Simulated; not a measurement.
**Abstraction of F: SiH2(CH3)F + C2HF2 → SiH2(CH3) + C2HF3**

Species: SiH2(CH3)F, singlet; C2HF2 `F/[C]=C\F`, doublet; SiH2(CH3), doublet; C2HF3 (trifluoroethylene) `FC=C(F)F`, singlet. A radical takes F: the energy is the difference in strength between the Si–F bond broken and the C–F bond made.

Shapes, held fixed at every level: PBE0-D4/def2-TZVP. Programs: an electronic-structure code. The zero-point and thermal change to 298 K, harmonic and unscaled (PBE0-D4/def2-TZVP), is -0.3 kJ/mol.

```csv
level,kind,ΔH(298 K) (kJ/mol),core time (sum over the molecules)
HF/def2-TZVPP,Hartree–Fock,+143.0,–
PBE-D4/def2-TZVPP,GGA,+86.0,18 s
B3LYP-D4/def2-TZVPP,global hybrid,+106.8,23 s
r2SCAN0-D4/def2-TZVPP,global hybrid,+107.2,35 s
wB97M-V/def2-TZVPP,range-separated hybrid,+105.3,67 s
wB97X-V/def2-TZVPP,range-separated hybrid,+104.9,51 s
B2PLYP/def2-TZVPP,double hybrid,+110.9,30 s
```

B2PLYP/def2-TZVPP gives ΔH(298 K) = +110.9 kJ/mol; the levels span +86.0 to +143.0. The median of the levels is +106.8. No measured value is set beside it here. Spin contamination: C2HF2 (⟨S²⟩ up to 0.94). Open shells run unrestricted unless RO is named. Core time is wall time times threads, on shared x86 and Arm servers, and rough.

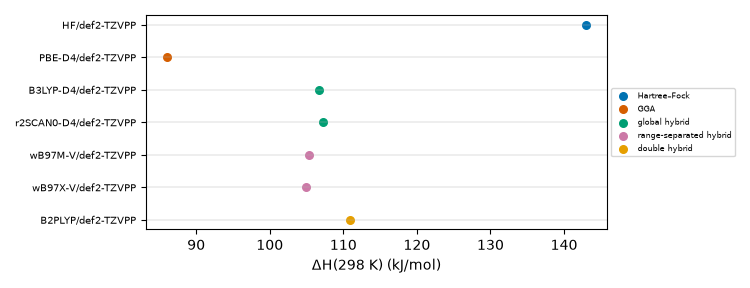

The values of the table, level by level.

Run times: 32 timed runs behind this (inputs of 5 to 8 atoms) took 1.2 to 84 s of wall time each (median 4.5 s), on 2 threads of AMD EPYC 7R13 (where recorded), plus one NVIDIA H100 GPU for one of the runs. Some hosts and some GPUs were shared, and the program was a development build.
